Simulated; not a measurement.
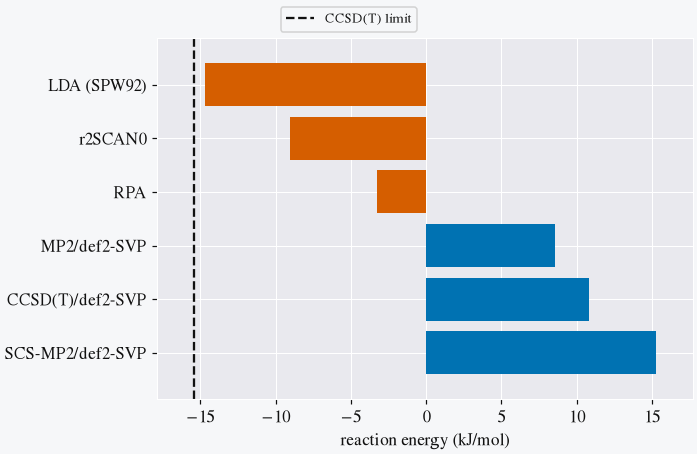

Electronic reaction energy of GaHOBrF ([OH][Ga]([F])[Br]) + H₂S (S) → GaH₂SOBr ([OH][Ga]([SH])[Br]) + HF (F) (SMILES in brackets) at several levels (functionals in def2-TZVPP unless a basis is named), isolated molecules at PBE0-D4 triple-zeta geometries, minima by their frequencies, no zero-point or thermal terms. The line is frozen-core CCSD(T) at the basis limit (MP2 extrapolated from triple and quadruple zeta, plus CCSD(T) less MP2 in a smaller set). RPA holds a correlation term that converges slowly with the basis, so part of the distance to the limit is basis error. The distance of MP2/def2-SVP, CCSD(T)/def2-SVP and SCS-MP2/def2-SVP to the limit includes basis error. The limit lies 8.1 kJ/mol from CCSD(T)/def2-TZVPP, so the line itself is uncertain by a part of that.

> Which level comes closest to the line (CCSD(T) limit), and which misses most?

Closest LDA (SPW92) (−14.7 kJ/mol), against −15.4 kJ/mol; farthest SCS-MP2/def2-SVP (15.3 kJ/mol).

> What range do the values span, the line included?

From −15.4 kJ/mol (CCSD(T) limit) to 15.3 kJ/mol (SCS-MP2/def2-SVP).

Note: no scalar relativity up to krypton; outer-core shells are correlated without core-valence functions, which makes the correlated values less sure.
